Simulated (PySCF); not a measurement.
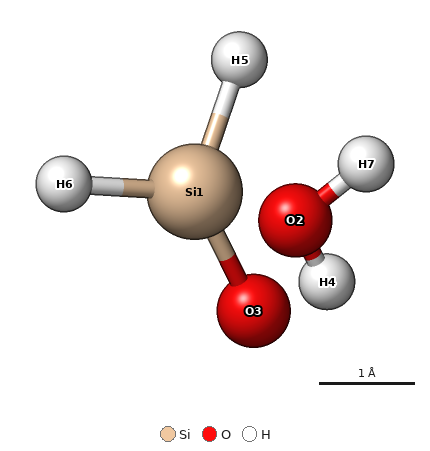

**Figure 1.** The structure as given in the input (ball-and-stick view, seen at a tilt; atoms are numbered from 1 in the order of the input).

SiH₄O₂: geometry relaxation

SiH₄O₂, computed with RKS PBE0-D4/def2-TZVP, density fitting (PySCF 2.14.0).

The geometry is a transition state displaced along its imaginary mode. The reaction was set up to form O2–H4 and to break Si1–O2 and O3–H4 (atoms counted from 1 in the order of the input); sticks are drawn by distance alone.

Input:
```python
import json, numpy as np
from pyscf import gto, scf, dft, mp, cc
EV, BOHR = 27.211386245988, 0.529177210903
mol = gto.M(atom="""
Si -0.229742 -0.249946 0.793583
O 0.489019 0.561339 -0.904597
O 0.510079 -1.540640 0.471046
H 0.827601 -0.185828 -1.037866
H -1.690538 -0.040940 0.532617
H 0.230771 0.780445 1.775636
H -0.137190 0.675568 -1.630418
""", basis="def2-tzvp", charge=0, spin=0, max_memory=7225, verbose=0)
def mean_field(mol, dm=None):
    mf = dft.RKS(mol, xc="pbe0").density_fit()
    mf.conv_tol = 1e-9; mf.grids.level = 4
    mf.kernel(dm0=dm)
    if not mf.converged: mf = mf.newton().run(mf.mo_coeff, mf.mo_occ)
    assert mf.converged
    return mf
def d4(mol):
    from pyscf.dispersion.dftd4 import DFTD4Dispersion
    real = gto.M(atom=[(mol.atom_pure_symbol(i), mol.atom_coord(i)) for i in range(7)], unit='B', charge=mol.charge, spin=None, basis='def2-svp', verbose=0)
    r = DFTD4Dispersion(real, xc="pbe0", atm=True).get_dispersion(grad=True); return r["energy"], r["gradient"]
def energy_and_gradient(mol, dm=None):
    mf = mean_field(mol, dm); e, g = d4(mol)
    return mf, (mf.e_tot + e) * EV, (mf.nuc_grad_method().kernel()[:7] + g) * EV / BOHR
out = {}
# rational-function steps on a BFGS-updated Hessian; the first Hessian (eV/A^2) comes from GFN2-xTB
H = np.load("h0.npy"); x = mol.atom_coords(unit="A").ravel(); dm = old = None; trust = 0.2; steps = []
for it in range(90):
    mol.set_geom_(x.reshape(-1, 3), unit="A"); mf, e, g = energy_and_gradient(mol, dm); g = g.ravel(); dm = mf.make_rdm1()
    print(f"relax step {it + 1}: E = {e:.6f} eV, largest force component {abs(g).max():.4f} eV/A", flush=True); steps.append([e, x.reshape(-1, 3).tolist(), (-g).reshape(-1, 3).tolist()])
    if abs(g).max() < 0.008: out['converged'] = True; break
    if old is not None:
        s, z = x - old[0], g - old[1]
        if s @ z > 1e-8: H = H + np.outer(z, z) / (s @ z) - np.outer(H @ s, H @ s) / (s @ H @ s)
        trust = max(0.03, trust / 2) if e > old[2] + 1e-4 else min(0.35, trust * 1.3)
    w, V = np.linalg.eigh(H); w = np.maximum(abs(w), 0.08); f = V.T @ g; M = np.diag(np.append(w, 0.0)); M[-1, :-1] = M[:-1, -1] = f
    dx = V @ (-f / (w - np.linalg.eigvalsh(M)[0])); big = np.linalg.norm(dx.reshape(-1, 3), axis=1).max(); dx *= min(1, trust / big)
    old = (x, g, e); x = x + dx
out.update(energy=e, forces=steps[-1][2], positions=steps[-1][1], steps=steps)
out['s2'] = mf.spin_square()[0]; out['nelec'] = mol.nelec
print(f"Total energy {out['energy']:.6f} eV, <S^2> {out['s2']:.4f}")
json.dump(out, open("out.json", "w"), default=float)
```

Machine: 4 threads of AMD EPYC, 23 GiB of memory available, shared host.

Launched with:
```bash
OMP_NUM_THREADS=4 python run.py
```

Log:
```
relax step 1: E = -12030.772665 eV, largest force component 10.4004 eV/A
relax step 2: E = -12031.467087 eV, largest force component 2.5977 eV/A
relax step 3: E = -12031.548115 eV, largest force component 0.7826 eV/A
relax step 4: E = -12031.565253 eV, largest force component 0.2783 eV/A
relax step 5: E = -12031.568662 eV, largest force component 0.1720 eV/A
relax step 6: E = -12031.569916 eV, largest force component 0.1003 eV/A
relax step 7: E = -12031.570414 eV, largest force component 0.0458 eV/A
relax step 8: E = -12031.570733 eV, largest force component 0.0299 eV/A
relax step 9: E = -12031.571326 eV, largest force component 0.0425 eV/A
relax step 10: E = -12031.571756 eV, largest force component 0.0460 eV/A
relax step 11: E = -12031.571829 eV, largest force component 0.0299 eV/A
relax step 12: E = -12031.571875 eV, largest force component 0.0161 eV/A
relax step 13: E = -12031.571885 eV, largest force component 0.0050 eV/A
```

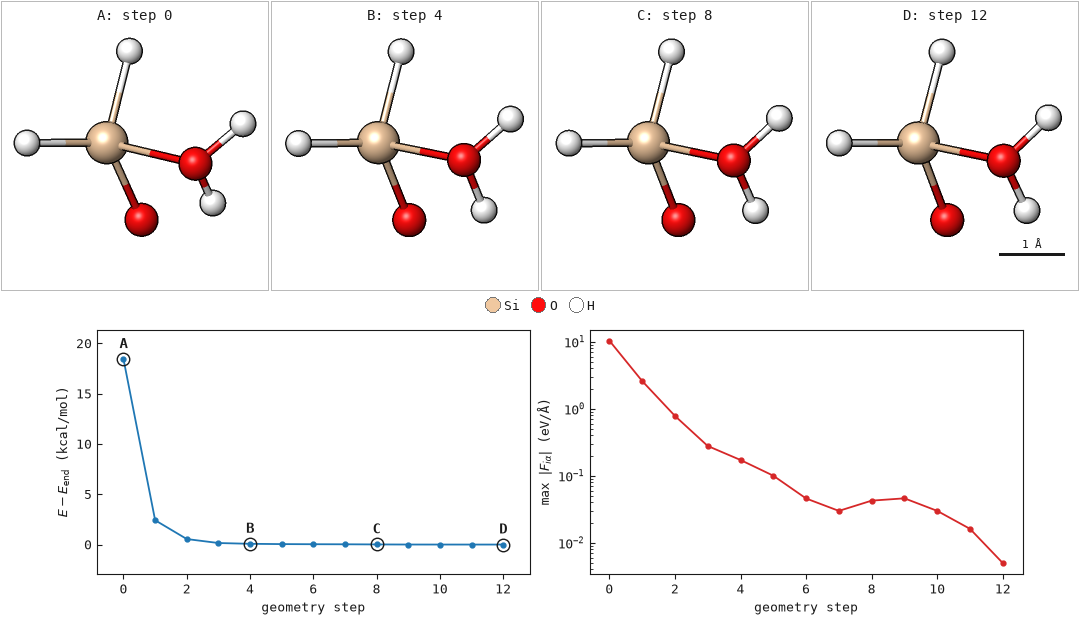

**Figure 2.** Frames of the relaxation (ball-and-stick view, seen at a tilt) above the curves, on which the letters mark them (the first geometry is step 0 here and step 1 in the log).

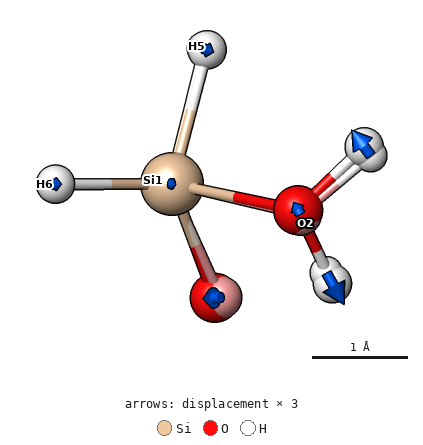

**Figure 3.** Start (faint) and end (solid) with the displacements as blue arrows, magnified 3 times (ball-and-stick view, seen at a tilt). The two geometries are laid on each other by the best rigid fit. H4 moves most after the best rigid fit: 0.13 Å. Largest moves by element: H 0.13 Å, O 0.09 Å, Si 0.03 Å. Among the contacts that change: O2–H4 0.831 → 0.981 Å, Si1–O2 2.015 → 1.959 Å, Si1–O3 1.522 → 1.534 Å, Si1–H5 1.499 → 1.494 Å. Among the angles that change: O2–Si1–O3 89.4° → 95.1°, Si1–O2–H4 85.3° → 90.2°, H4–O2–H7 104.5° → 108.2°. The energy falls by 18.4 kcal/mol in 12 geometry steps. Largest force component: 10 eV/Å at the start, 0.005 eV/Å at the end. (Atoms are counted from 1 in the order of the input.)

```
Total energy -12031.571885 eV, <S^2> 0.0000
```

Trajectory as extended XYZ (Å, eV, eV/Å), 13 frames, from step=1 to step=13:
```
7
Properties=species:S:1:pos:R:3:forces:R:3 step=1 energy=-12030.77267
Si   -0.2297   -0.2499    0.7936   -0.2803   0.6397   0.1040
O     0.4890    0.5613   -0.9046   -5.0838  10.2224   1.5094
O     0.5101   -1.5406    0.4710    0.1720  -0.6857   0.2046
H     0.8276   -0.1858   -1.0379    5.2628 -10.4004  -1.8201
H    -1.6905   -0.0409    0.5326    0.1045  -0.0234  -0.0023
H     0.2308    0.7804    1.7756   -0.0184  -0.1419  -0.1135
H    -0.1372    0.6756   -1.6304   -0.1570   0.3892   0.1167
7
Properties=species:S:1:pos:R:3:forces:R:3 step=2 energy=-12031.46709
Si   -0.2291   -0.2400    0.7870   -0.0786   0.0785  -0.1264
O     0.4521    0.5762   -0.9254   -1.0995   2.5941   1.1631
O     0.5056   -1.5565    0.5130    0.0590  -0.0927   0.0601
H     0.8835   -0.2378   -1.0317    1.3977  -2.5976  -0.7267
H    -1.6832   -0.0513    0.5226   -0.0285   0.0333   0.0046
H     0.2367    0.7705    1.7695    0.0141   0.0476  -0.0312
H    -0.1656    0.7389   -1.6360   -0.2637  -0.0642  -0.3439
7
Properties=species:S:1:pos:R:3:forces:R:3 step=3 energy=-12031.54811
Si   -0.2442   -0.2146    0.7593    0.2931  -0.4918   0.0779
O     0.4382    0.5906   -0.8712   -0.5916   0.1876  -0.7826
O     0.6266   -1.4871    0.6005   -0.4036   0.5104   0.0852
H     0.9663   -0.2215   -1.0004    0.4155  -0.3230   0.1305
H    -1.7119   -0.1819    0.4456    0.1534   0.0236   0.0098
H     0.0897    0.8882    1.7085   -0.0672  -0.0926  -0.0734
H    -0.1621    0.6212   -1.6440    0.2001   0.1849   0.5523
7
Properties=species:S:1:pos:R:3:forces:R:3 step=4 energy=-12031.56525
Si   -0.2175   -0.2393    0.7575   -0.0727   0.1846  -0.0166
O     0.4311    0.6065   -0.8862    0.0159  -0.0127   0.1463
O     0.5714   -1.5281    0.5120    0.1900  -0.2783   0.0164
H     0.9581   -0.2165   -1.0360   -0.1359   0.0889  -0.0915
H    -1.6762   -0.1238    0.4916   -0.1013   0.0271  -0.0367
H     0.1773    0.8038    1.7326    0.0380   0.0428   0.0612
H    -0.2410    0.6845   -1.5751    0.0667  -0.0531  -0.0789
7
Properties=species:S:1:pos:R:3:forces:R:3 step=5 energy=-12031.56866
Si   -0.2187   -0.2387    0.7656   -0.0810   0.0688  -0.0193
O     0.4180    0.5929   -0.8878    0.1720  -0.0154   0.1361
O     0.5763   -1.5312    0.5381    0.0567  -0.0898   0.0032
H     0.9398   -0.2291   -1.0404   -0.0047   0.0140  -0.0564
H    -1.6787   -0.1107    0.4898   -0.0339  -0.0123   0.0085
H     0.1838    0.8040    1.7426    0.0095   0.0304   0.0014
H    -0.2121    0.6931   -1.6092   -0.1183   0.0039  -0.0728
7
Properties=species:S:1:pos:R:3:forces:R:3 step=6 energy=-12031.56992
Si   -0.2250   -0.2355    0.7625    0.0509  -0.0353   0.0229
O     0.4370    0.5939   -0.8840   -0.1003   0.0220  -0.0371
O     0.5708   -1.5332    0.5490   -0.0476   0.0304   0.0147
H     0.9496   -0.2308   -1.0399    0.0699  -0.0496  -0.0217
H    -1.6868   -0.1093    0.4798    0.0221  -0.0011  -0.0092
H     0.1769    0.8132    1.7365   -0.0187   0.0026  -0.0155
H    -0.2101    0.6763   -1.5980    0.0238   0.0309   0.0468
7
Properties=species:S:1:pos:R:3:forces:R:3 step=7 energy=-12031.57041
Si   -0.2229   -0.2360    0.7653    0.0117  -0.0287  -0.0038
O     0.4335    0.5923   -0.8830    0.0033  -0.0458  -0.0003
O     0.5746   -1.5329    0.5550   -0.0227   0.0330   0.0211
H     0.9544   -0.2301   -1.0378   -0.0106   0.0359  -0.0251
H    -1.6842   -0.1170    0.4782    0.0156   0.0013   0.0000
H     0.1709    0.8194    1.7351   -0.0075  -0.0040  -0.0102
H    -0.2123    0.6768   -1.5971    0.0102   0.0081   0.0191
7
Properties=species:S:1:pos:R:3:forces:R:3 step=8 energy=-12031.57073
Si   -0.2275   -0.2339    0.7683    0.0068  -0.0206  -0.0119
O     0.4419    0.5834   -0.8780    0.0225  -0.0270  -0.0105
O     0.5526   -1.5411    0.5638    0.0042  -0.0065   0.0229
H     0.9558   -0.2418   -1.0372   -0.0127   0.0299  -0.0172
H    -1.6839   -0.0965    0.4754   -0.0225   0.0039  -0.0035
H     0.1748    0.8182    1.7362    0.0031   0.0123   0.0073
H    -0.1989    0.6809   -1.5944   -0.0013   0.0081   0.0141
7
Properties=species:S:1:pos:R:3:forces:R:3 step=9 energy=-12031.57133
Si   -0.2357   -0.2305    0.7758    0.0191  -0.0362  -0.0315
O     0.4571    0.5695   -0.8730    0.0377  -0.0361   0.0112
O     0.5257   -1.5518    0.5932   -0.0113   0.0225   0.0209
H     0.9638   -0.2580   -1.0370   -0.0321   0.0425  -0.0113
H    -1.6866   -0.0711    0.4648   -0.0199  -0.0014  -0.0020
H     0.1710    0.8254    1.7376    0.0079   0.0121   0.0079
H    -0.1788    0.6828   -1.5912   -0.0014  -0.0026   0.0060
7
Properties=species:S:1:pos:R:3:forces:R:3 step=10 energy=-12031.57176
Si   -0.2425   -0.2284    0.7806   -0.0055  -0.0288   0.0033
O     0.4734    0.5601   -0.8622    0.0097  -0.0369  -0.0272
O     0.4929   -1.5670    0.6213   -0.0163   0.0460  -0.0004
H     0.9687   -0.2693   -1.0414   -0.0225   0.0355  -0.0064
H    -1.6892   -0.0434    0.4547    0.0116  -0.0045   0.0019
H     0.1750    0.8299    1.7368    0.0013  -0.0016   0.0043
H    -0.1608    0.6954   -1.5790    0.0223  -0.0084   0.0253
7
Properties=species:S:1:pos:R:3:forces:R:3 step=11 energy=-12031.57183
Si   -0.2447   -0.2265    0.7848   -0.0062   0.0178  -0.0113
O     0.4791    0.5615   -0.8606    0.0036  -0.0299  -0.0022
O     0.4890   -1.5648    0.6269    0.0031  -0.0075   0.0023
H     0.9723   -0.2671   -1.0445   -0.0169   0.0249   0.0109
H    -1.6902   -0.0391    0.4532    0.0177  -0.0010   0.0022
H     0.1724    0.8310    1.7430   -0.0042  -0.0057  -0.0079
H    -0.1544    0.7001   -1.5767    0.0035   0.0026   0.0066
7
Properties=species:S:1:pos:R:3:forces:R:3 step=12 energy=-12031.57187
Si   -0.2430   -0.2220    0.7856    0.0124  -0.0117   0.0011
O     0.4791    0.5608   -0.8603    0.0056  -0.0034   0.0160
O     0.4904   -1.5615    0.6321   -0.0082   0.0161   0.0010
H     0.9720   -0.2678   -1.0419   -0.0010  -0.0012  -0.0017
H    -1.6877   -0.0355    0.4542    0.0020   0.0003  -0.0008
H     0.1741    0.8374    1.7411   -0.0030  -0.0015  -0.0043
H    -0.1549    0.6983   -1.5756   -0.0074   0.0028  -0.0107
7
Properties=species:S:1:pos:R:3:forces:R:3 step=13 energy=-12031.57188
Si   -0.2405   -0.2200    0.7875   -0.0026   0.0050   0.0045
O     0.4786    0.5639   -0.8578    0.0002   0.0004  -0.0039
O     0.4939   -1.5585    0.6340    0.0033  -0.0031  -0.0011
H     0.9721   -0.2640   -1.0413    0.0006  -0.0016  -0.0019
H    -1.6855   -0.0349    0.4568   -0.0019  -0.0005  -0.0002
H     0.1756    0.8403    1.7421   -0.0008   0.0006   0.0006
H    -0.1557    0.7027   -1.5730    0.0018   0.0005   0.0027
```

Key numbers:

- outcome: converged
- total energy: −12031.5719 eV
- largest force (length of the vector) at the end: 0.007 eV/Å
- wall time: 29 s (CPU time 1.7 min)
- peak memory: 1.2 GiB
